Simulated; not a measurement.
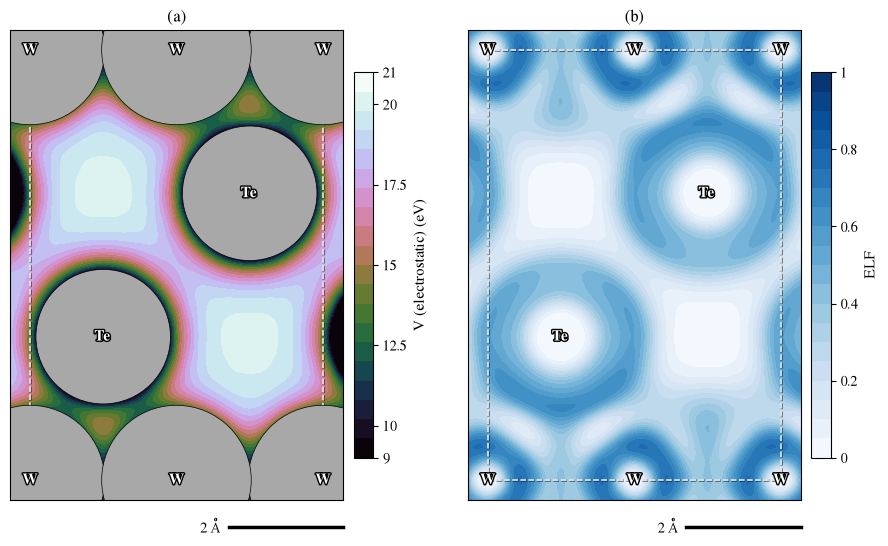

TeW. (a) electrostatic potential energy of an electron; (b) ELF on the (110) plane of the conventional cell. Grey discs cover the atomic cores in the potential map.

Space group P6₃/mmc; started from the nickel arsenide prototype, which need not be the ambient phase; computed pressure about 3 GPa in this cell; the program warned that a starting moment wasn't kept; spin-polarised.

Computed with an electronic-structure code, DFT r2SCAN, scalar-relativistic, plane waves, PAW.

Core electrons are frozen (PAW), and the valence fields are smoothed inside the atomic spheres.

```
W Te
1.0
     4.35376    0.00000    0.00000
    -2.17688    3.77047    0.00000
     0.00000    0.00000    5.13591
W Te
2 2
Cartesian
  0.0000 0.0000 0.0000
  0.0000 0.0000 2.5680
  0.0000 2.5137 1.2840
  2.1769 1.2568 3.8519
```

**What do the fields say about this system?**

- The plane passes through W and Te nuclei.
- W–W (2.57 Å): the ELF is about 0.40 at the midpoint.
- Te–W (2.82 Å): the ELF is about 0.50 at the midpoint.
- The features right at W lie inside the PAW spheres, where the map follows smoothed inner orbitals and isn't to be read closely.
- Outside the cores the potential energy rises away from the atoms and is highest about 2.5 Å from the nearest atoms; its zero is arbitrary.

The r2SCAN single point behind this (4 atoms in its input) took 7.7 min (wall time) on one thread of Intel Xeon at 2.5 GHz (Skylake/Cascade Lake), with a peak memory of 0.95 GiB. Launch command: `dft run input.yaml --threads 1 --pin off --max-ram 2560MiB --backend cpu --events-out ev --progress --plain --runs-dir out`. The host was shared, and the program was a development build.
